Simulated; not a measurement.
**Geometry relaxation of Ga$_{4}$As$_{4}$C (part 1 of 3)**

System: Ga$_{4}$As$_{4}$C (slab, 9 atoms in the cell).
Method: DFT PBE+D3(BJ), scalar-relativistic, plane waves, PAW, PAW set soft_1, spin-polarised.

The input holds or restrains some coordinates. Forces given for the steps count only the free coordinates. Figures and captions count atoms from 1; the log counts them from 0 in places.

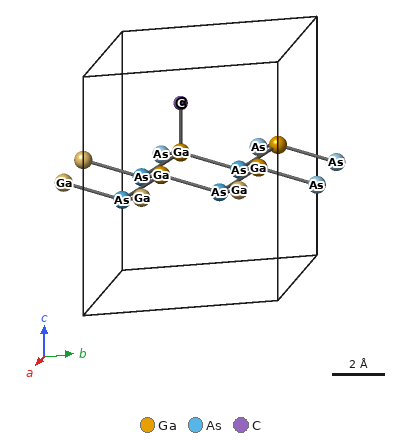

**Figure 1.** The input geometry (ball-and-stick view of the cell of the calculation, with the vacuum cut short, seen slightly off an axis; neighbours outside the cell are drawn fainter). An atom can appear more than once, as a periodic image. Near neighbours in the periodic cell (some may lie outside the picture): Ga has 3 As at 2.40 Å and 1 C at 1.98 Å; Ga has 3 As at 2.40 Å; As has 3 Ga at 2.40 Å; C has 1 Ga at 1.98 Å.

Input
```yaml
crystal:
  lattice:
    - [8.0483014919, 0.0, 0.0]
    - [-4.0241507459, 6.9700335493, 0.0]
    - [0.0, 0.0, 16.0876032402]
  atoms:
    - { symbol: Ga, position: [0.1666666667, 0.3333333333, 0.2851638726] }
    - { symbol: Ga, position: [0.1666666667, 0.8333333333, 0.2851638726] }
    - { symbol: Ga, position: [0.6666666667, 0.3333333333, 0.2851638726] }
    - { symbol: Ga, position: [0.6666666667, 0.8333333333, 0.2851638726] }
    - { symbol: As, position: [0.3333333333, 0.1666666667, 0.248638653] }
    - { symbol: As, position: [0.3333333333, 0.6666666667, 0.248638653] }
    - { symbol: As, position: [0.8333333333, 0.1666666667, 0.248638653] }
    - { symbol: As, position: [0.8333333333, 0.6666666667, 0.248638653] }
    - { symbol: C, position: [0.1666666667, 0.3333333333, 0.4082400058], spin: 2.0 }
basis:
  ecutwfc: 420
kpoints:
  mp_grid: { grid: [6, 6, 1] }
hamiltonian:
  xc: pbe
  pseudopotentials: { kind: paw, paw: { folder: soft_1 } }
  dispersion: d3bj
scf:
  occupations: { method: gaussian, width: 0.05 }
output:
  forces: true
  eigenvalues: true
  populations: true
magnetization:
  spin_polarized: true
relax:
  adjacent_minimum: "off"
  f_tol: 0.025
  max_steps: 16
  constraints: [{ sites: [0, 1, 2, 3, 4, 5, 6, 7] }, { sites: [8], fix: xy }]
efield:
  axis: 3
  dipole_correction: true
  ramp_width: 0.04
```

Command:
```bash
dft run input.yaml --threads 2 --pin off --max-ram 6144MiB --backend cpu --events-out ev --progress --plain --runs-dir out
```

The program's output
```
Engine: dft, aarch64-unknown-linux-gnu
Pseudopotentials: kind: paw
Pseudopotential: Ga, paw, valence charge 13, recommended cutoff 420 eV (normal), [file]
Pseudopotential: As, paw, valence charge 15, recommended cutoff 420 eV (normal), [file]
Pseudopotential: C, paw, valence charge 4, recommended cutoff 420 eV (normal), [file]
Functional definition: PBE
  parameter kappa = 0.804
  parameter beta = 0.06672455060314922
  exchange = pbe_x(kappa = kappa, mu = beta*pi^2/3)
  correlation = pbe_c(beta = beta)
Crystal: 9 atoms, lattice volume = 902.465 Å³
Basis set: ecut = 420 eV, 17639 PW (Γ), exchange–correlation on 108×108×216 points (8 copies of the dense FFT grid, shifted against one another)
Bands: 71, of which v1, the nominal top of the filled ones, is band 58 counted from 1 (57 counted from 0)
Symmetry: 6 space group operations
k-points: 7 of 36 (time reversal used)
Non-local potential: Ga, projectors of the file, l = 0: 2, l = 1: 2, l = 2: 3, l = 3: 1
Non-local potential: As, projectors of the file, l = 0: 2, l = 1: 2, l = 2: 3, l = 3: 1
Non-local potential: C, projectors of the file, l = 0: 2, l = 1: 2, l = 2: 1
PAW form: soft (Blöchl's): semilocal exchange-correlation on the pseudo side does not see the compensation charge
PAW one-centre angular grid: Ga, 590 points (default); XC on 64 Gauss nodes
PAW one-centre angular grid: As, 590 points (default); XC on 64 Gauss nodes
PAW one-centre angular grid: C, 110 points (default); XC on 64 Gauss nodes
Initial density: superposition of atomic densities (neutral atoms: chi_scale 0, normalization atom)
Starting moments: Σ|m| = 2 μB on 1 of 9 sites
Initial wavefunctions: pseudopotential atomic-orbital guess
Functional: x = pbe(κ = 0.804, μ = 0.2195149727645171), c = pbe(β = 0.06672455060314922)
SCF iter   1: F=—  HF=-34802.991034 eV  |F-HF|=—  |Δ(HF+E_count)|=         —  Δρ=1.04e-2 (↑1.04e-2 ↓9.32e-3)  dr2=5.37e0  dr2_m=2.86e-2  M=2.000 μB ∫|m|=2.344 μB  β_m=1.00  ethr=3.10e-3  p=0.000 e·Å  D=4.16e-6 V/Å  ΔV_dip=-0.00 eV  dr2_dipole=2.85e-2  V_vac-E_F(+/−)=6.47/6.47 eV  ⟨swp⟩=6.6  Hψ=4021  notcnv=0  defer=13
efield: sawtooth ramp at fractional position 0.8084 (placed from the atoms, in the widest stretch of the axis that holds none; the zero of the levels goes with the place), width 0.0400; the density the first Hamiltonian is built on has a dipole p = 0.000 e·Å; the dipole correction subtracts the counter field D = 4.16e-6 V/Å, which shifts the + side's vacuum level by -0.00 eV against the − side's; the planar-averaged density in the ramp window peaks in size at 4.9e-6 e/Å³
preconditioner: auto → LDOS  [metal: Δε(μ)=0.007 eV  Ē_g=12.991 eV  σ=0.050 eV  W_gap=0.07  n_scr=110 (ndim 8)  ℏωp=10.8 eV  f_vac=0.686  D(μ)=9.93/eV (n_scr^D=36)]
spin=Collinear: LDOS preconditioning applied to the charge; magnetization (m = ρ↑ − ρ↓) channel mixes plain (no charge-response kernel on spin).
SCF iter   2: F=—  HF=-34802.439915 eV  |F-HF|=—  |Δ(HF+E_count)|=   5.51e-1  Δρ=8.40e-3 (↑8.40e-3 ↓6.49e-3)  dr2=3.42e0  dr2_m=2.27e-2  M=2.000 μB ∫|m|=2.336 μB  β_m=1.00  ethr=3.10e-3  p=0.018 e·Å  D=3.58e-3 V/Å  ΔV_dip=-0.06 eV  dr2_dipole=7.09e-2  V_vac-E_F(+/−)=6.16/6.22 eV  ⟨swp⟩=2.0  Hψ=1245  notcnv=0  defer=79  κ⁻¹=1.0e0(r=1)
SCF iter   3: F=—  HF=-34801.970016 eV  |F-HF|=—  |Δ(HF+E_count)|=   4.70e-1  Δρ=4.77e-3 (↑4.77e-3 ↓2.49e-3)  dr2=1.14e0  dr2_m=1.54e-2  M=2.000 μB ∫|m|=2.308 μB  β_m=1.00  ethr=2.95e-3  p=0.031 e·Å  D=6.19e-3 V/Å  ΔV_dip=-0.10 eV  dr2_dipole=8.20e-2  V_vac-E_F(+/−)=5.65/5.75 eV  ⟨swp⟩=2.8  Hψ=1169  notcnv=0  defer=79  κ⁻¹=4.1e-2(r=2)
SCF iter   4: F=—  HF=-34801.901143 eV  |F-HF|=—  |Δ(HF+E_count)|=   6.89e-2  Δρ=2.91e-3 (↑2.91e-3 ↓1.41e-3)  dr2=3.77e-1  dr2_m=6.76e-3  M=2.000 μB ∫|m|=2.270 μB  β_m=1.00  ethr=9.81e-4  p=0.003 e·Å  D=6.06e-4 V/Å  ΔV_dip=-0.01 eV  dr2_dipole=3.12e-2  V_vac-E_F(+/−)=5.39/5.40 eV  ⟨swp⟩=2.1  Hψ=1152  notcnv=0  defer=82  κ⁻¹=4.6e-3(r=3)
SCF iter   5: F=—  HF=-34801.890240 eV  |F-HF|=—  |Δ(HF+E_count)|=   1.09e-2  Δρ=2.10e-3 (↑2.10e-3 ↓1.32e-3)  dr2=1.62e-1  dr2_m=2.72e-3  M=2.000 μB ∫|m|=2.251 μB  β_m=1.00  ethr=3.25e-4  p=-0.015 e·Å  D=-3.05e-3 V/Å  ΔV_dip=0.05 eV  dr2_dipole=1.13e-2  V_vac-E_F(+/−)=5.28/5.23 eV  ⟨swp⟩=2.0  Hψ=1072  notcnv=0  defer=82  κ⁻¹=2.7e-3(r=4)
SCF iter   6: F=—  HF=-34801.885740 eV  |F-HF|=—  |Δ(HF+E_count)|=   4.50e-3  Δρ=1.10e-3 (↑1.10e-3 ↓6.74e-4)  dr2=6.03e-2  dr2_m=7.81e-4  M=2.000 μB ∫|m|=2.230 μB  β_m=1.00  ethr=1.40e-4  p=-0.027 e·Å  D=-5.39e-3 V/Å  ΔV_dip=0.09 eV  dr2_dipole=4.30e-3  V_vac-E_F(+/−)=5.23/5.14 eV  ⟨swp⟩=2.0  Hψ=1558  notcnv=0  defer=82  κ⁻¹=1.3e-4(r=5)
SCF iter   7: F=—  HF=-34801.881460 eV  |F-HF|=—  |Δ(HF+E_count)|=   4.28e-3  Δρ=7.49e-4 (↑7.49e-4 ↓4.68e-4)  dr2=2.96e-2  dr2_m=3.81e-4  M=2.000 μB ∫|m|=2.216 μB  β_m=1.20  ethr=5.20e-5  p=-0.028 e·Å  D=-5.58e-3 V/Å  ΔV_dip=0.09 eV  dr2_dipole=2.04e-3  V_vac-E_F(+/−)=5.20/5.11 eV  ⟨swp⟩=1.5  Hψ=1187  notcnv=0  defer=82
Mixer restart at iter 7: flushing history
spin-set hold released at iteration 7 (site moments contracting): the magnetisation degrees of freedom join the quasi-Newton model from the next iteration; the mixer history was flushed
SCF iter   8: F=—  HF=-34801.880927 eV  |F-HF|=—  |Δ(HF+E_count)|=   5.32e-4  Δρ=5.12e-4 (↑5.12e-4 ↓4.72e-4)  dr2=2.09e-2  dr2_m=2.21e-5  M=2.000 μB ∫|m|=2.221 μB  β_m=0.49  ethr=2.55e-5  p=-0.027 e·Å  D=-5.40e-3 V/Å  ΔV_dip=0.09 eV  dr2_dipole=1.38e-3  V_vac-E_F(+/−)=5.21/5.12 eV  ⟨swp⟩=1.0  Hψ=912  notcnv=0  defer=82
density mixer auto → msr1: a metal under ldos (density of states about μ 0.48 of a free-electron gas's, 110 screened modes)
SCF iter   9: F=—  HF=-34801.879131 eV  |F-HF|=—  |Δ(HF+E_count)|=   1.80e-3  Δρ=5.07e-4 (↑2.01e-4 ↓5.07e-4)  dr2=7.32e-3  dr2_m=5.50e-4  M=2.000 μB ∫|m|=2.227 μB  β_m=0.74  ethr=1.80e-5  p=-0.022 e·Å  D=-4.49e-3 V/Å  ΔV_dip=0.07 eV  dr2_dipole=4.80e-4  V_vac-E_F(+/−)=5.22/5.14 eV  ⟨swp⟩=1.3  Hψ=1038  notcnv=0  defer=82
SCF iter  10: F=—  HF=-34801.880190 eV  |F-HF|=—  |Δ(HF+E_count)|=   1.06e-3  Δρ=2.32e-4 (↑8.87e-5 ↓2.32e-4)  dr2=1.04e-3  dr2_m=1.73e-4  M=2.000 μB ∫|m|=2.214 μB  β_m=0.80  ethr=6.31e-6  p=-0.019 e·Å  D=-3.83e-3 V/Å  ΔV_dip=0.06 eV  dr2_dipole=9.59e-5  V_vac-E_F(+/−)=5.20/5.14 eV  ⟨swp⟩=2.0  Hψ=1051  notcnv=0  defer=82
SCF iter  11: F=—  HF=-34801.880588 eV  |F-HF|=—  |Δ(HF+E_count)|=   3.98e-4  Δρ=1.04e-4 (↑1.04e-4 ↓9.54e-5)  dr2=1.84e-4  dr2_m=2.89e-5  M=2.000 μB ∫|m|=2.202 μB  β_m=0.67  ethr=8.94e-7  p=-0.021 e·Å  D=-4.12e-3 V/Å  ΔV_dip=0.07 eV  dr2_dipole=5.46e-7  V_vac-E_F(+/−)=5.19/5.12 eV  ⟨swp⟩=2.0  Hψ=1466  notcnv=0  defer=82
SCF iter  12: F=—  HF=-34801.880506 eV  |F-HF|=—  |Δ(HF+E_count)|=   8.21e-5  Δρ=4.96e-5 (↑4.96e-5 ↓2.85e-5)  dr2=1.53e-5  dr2_m=1.05e-5  M=2.000 μB ∫|m|=2.199 μB  β_m=0.75  ethr=1.35e-8  p=-0.021 e·Å  D=-4.26e-3 V/Å  ΔV_dip=0.07 eV  dr2_dipole=1.18e-7  V_vac-E_F(+/−)=5.19/5.12 eV  ⟨swp⟩=13.5  Hψ=5663  notcnv=0
SCF iter  13: F=—  HF=-34801.880531 eV  |F-HF|=—  |Δ(HF+E_count)|=   2.51e-5  Δρ=2.48e-5 (↑2.48e-5 ↓8.62e-6)  dr2=1.07e-5  dr2_m=1.67e-6  M=2.000 μB ∫|m|=2.196 μB  β_m=0.80  ethr=1.32e-8  p=-0.022 e·Å  D=-4.50e-3 V/Å  ΔV_dip=0.07 eV  dr2_dipole=6.79e-7  V_vac-E_F(+/−)=5.19/5.12 eV  ⟨swp⟩=8.4  Hψ=4194  notcnv=0
SCF iter  14: F=-34801.880531 eV  HF=-34801.880533 eV  |F-HF|=2.06e-6  |Δ(HF+E_count)|=   2.17e-6  Δρ=1.08e-5 (↑1.08e-5 ↓4.66e-6)  dr2=3.36e-6  dr2_m=2.14e-7  M=2.000 μB ∫|m|=2.194 μB  ethr=9.18e-9  p=-0.023 e·Å  D=-4.52e-3 V/Å  ΔV_dip=0.07 eV  dr2_dipole=8.67e-8  V_vac-E_F(+/−)=5.19/5.12 eV  ⟨swp⟩=7.1  Hψ=3979  notcnv=0
SCF 1 converged in 14 iterations: F = -34801.880531 eV  dr2 = 3.36e-6
  greatest PAW one-centre occupation: 0.999 electrons in one spin orbital (limit 2), on the As atom at site 5 (counted from 0), in its partial waves of l = 2
relax step   1: F+E_penalty+E_count = -34801.88053136 eV  Δ(F+E_penalty+E_count) = +0.000e0 eV  max|allowed force component| = 2.189e-1 eV/Å  Δτ_max = 0.0000 Å  (14 SCF iters, dr2 threshold 1.56e-5 eV, accepted)
Initial density: handed on by an earlier stage of this run
Starting moments: Σ|m| = 2 μB on 1 of 9 sites; this step starts from the density that it was given
Initial wavefunctions: those handed on with the density
iter 1 solved again at ethr=6.06e-7 eV; its pass at ethr=3.10e-3 eV (dr2=7.03e-4 eV) is discarded
SCF iter   1: F=—  HF=-34801.882271 eV  |F-HF|=—  |Δ(HF+E_count)|=         —  Δρ=1.21e-4 (↑1.21e-4 ↓9.80e-5)  dr2=7.20e-4  dr2_m=2.23e-5  M=2.000 μB ∫|m|=2.194 μB  β_m=1.20  ethr=6.06e-7  p=-0.023 e·Å  D=-4.52e-3 V/Å  ΔV_dip=0.07 eV  dr2_dipole=3.89e-5  V_vac-E_F(+/−)=5.19/5.12 eV  ⟨swp⟩=1.5  Hψ=2430  notcnv=0  defer=37
efield: sawtooth ramp at fractional position 0.8084 (handed on by an earlier solve), width 0.0400; the density the first Hamiltonian is built on has a dipole p = -0.023 e·Å; the dipole correction subtracts the counter field D = -4.52e-3 V/Å, which shifts the + side's vacuum level by +0.07 eV against the − side's; the planar-averaged density in the ramp window peaks in size at 5.4e-6 e/Å³
preconditioner: auto → LDOS  [metal: Δε(μ)=0.028 eV  Ē_g=13.266 eV  σ=0.050 eV  W_gap=0.31  n_scr=110 (ndim 8)  ℏωp=10.8 eV  f_vac=0.706  D(μ)=6.09/eV (n_scr^D=22)]
spin=Collinear: LDOS preconditioning applied to the charge; magnetization (m = ρ↑ − ρ↓) channel mixes plain (no charge-response kernel on spin).
SCF iter   2: F=—  HF=-34801.882262 eV  |F-HF|=—  |Δ(HF+E_count)|=   8.71e-6  Δρ=8.31e-5 (↑8.29e-5 ↓8.31e-5)  dr2=5.95e-4  dr2_m=2.15e-7  M=2.000 μB ∫|m|=2.193 μB  β_m=0.41  ethr=6.06e-7  p=-0.023 e·Å  D=-4.54e-3 V/Å  ΔV_dip=0.07 eV  dr2_dipole=3.64e-5  V_vac-E_F(+/−)=5.19/5.12 eV  ⟨swp⟩=2.0  Hψ=939  notcnv=0  defer=37
density mixer auto → msr1: a metal under ldos (density of states about μ 0.46 of a free-electron gas's, 110 screened modes)
SCF iter   3: F=—  HF=-34801.882178 eV  |F-HF|=—  |Δ(HF+E_count)|=   8.48e-5  Δρ=8.75e-5 (↑4.59e-5 ↓8.75e-5)  dr2=2.98e-4  dr2_m=1.46e-5  M=2.000 μB ∫|m|=2.192 μB  β_m=0.71  ethr=5.13e-7  p=-0.023 e·Å  D=-4.56e-3 V/Å  ΔV_dip=0.07 eV  dr2_dipole=2.09e-5  V_vac-E_F(+/−)=5.19/5.12 eV  ⟨swp⟩=2.0  Hψ=1029  notcnv=0  defer=37
SCF iter   4: F=—  HF=-34801.882198 eV  |F-HF|=—  |Δ(HF+E_count)|=   2.03e-5  Δρ=2.49e-5 (↑1.02e-5 ↓2.49e-5)  dr2=2.27e-5  dr2_m=1.00e-6  M=2.000 μB ∫|m|=2.195 μB  β_m=0.78  ethr=2.57e-7  p=-0.023 e·Å  D=-4.57e-3 V/Å  ΔV_dip=0.07 eV  dr2_dipole=1.41e-6  V_vac-E_F(+/−)=5.20/5.12 eV  ⟨swp⟩=2.0  Hψ=1113  notcnv=0  defer=37
iter 5 did not close the SCF: its close was put off for a magnetic moment that had not settled (scf_convergence_deferred on its scf_iter line)
SCF iter   5: F=-34801.882212 eV  HF=-34801.882210 eV  |F-HF|=1.74e-6  |Δ(HF+E_count)|=   1.18e-5  Δρ=7.85e-6 (↑7.69e-6 ↓7.85e-6)  dr2=6.61e-7  dr2_m=3.27e-7  M=2.000 μB ∫|m|=2.196 μB  β_m=0.76  ethr=2.58e-9  p=-0.023 e·Å  D=-4.60e-3 V/Å  ΔV_dip=0.07 eV  dr2_dipole=3.96e-10  V_vac-E_F(+/−)=5.20/5.12 eV  ⟨swp⟩=8.9  Hψ=4498  notcnv=0
iter 6 did not close the SCF: its close was put off for a magnetic moment that had not settled (scf_convergence_deferred on its scf_iter line)
SCF iter   6: F=-34801.882212 eV  HF=-34801.882212 eV  |F-HF|=9.76e-8  |Δ(HF+E_count)|=   2.13e-6  Δρ=5.42e-6 (↑5.42e-6 ↓3.04e-6)  dr2=3.29e-7  dr2_m=1.03e-7  M=2.000 μB ∫|m|=2.196 μB  β_m=0.72  ethr=5.70e-10  p=-0.023 e·Å  D=-4.60e-3 V/Å  ΔV_dip=0.07 eV  dr2_dipole=1.26e-8  V_vac-E_F(+/−)=5.20/5.12 eV  ⟨swp⟩=5.6  Hψ=3989  notcnv=0
SCF iter   7: F=-34801.882212 eV  HF=-34801.882212 eV  |F-HF|=6.27e-8  |Δ(HF+E_count)|=   4.67e-7  Δρ=3.05e-6 (↑3.05e-6 ↓1.47e-6)  dr2=1.20e-7  dr2_m=2.96e-8  M=2.000 μB ∫|m|=2.196 μB  ethr=2.83e-10  p=-0.023 e·Å  D=-4.60e-3 V/Å  ΔV_dip=0.07 eV  dr2_dipole=6.58e-9  V_vac-E_F(+/−)=5.20/5.12 eV  ⟨swp⟩=4.9  Hψ=3204  notcnv=0
SCF 2 converged in 7 iterations: F = -34801.882212 eV  dr2 = 1.20e-7
  greatest PAW one-centre occupation: 0.999 electrons in one spin orbital (limit 2), on the As atom at site 4 (counted from 0), in its partial waves of l = 2
relax step   2: F+E_penalty+E_count = -34801.88221233 eV  Δ(F+E_penalty+E_count) = -1.681e-3 eV  max|allowed force component| = 1.228e-1 eV/Å  Δτ_max = 0.0099 Å  (7 SCF iters, dr2 threshold 2.99e-6 eV, accepted)
```

Time and hardware: the PBE+D3(BJ) relaxation behind this (9 atoms in its input) took 3.1 min of wall time on 2 threads of Arm Neoverse V2, with a peak memory of 1.6 GiB. The host was shared with other jobs. The program was a development build.
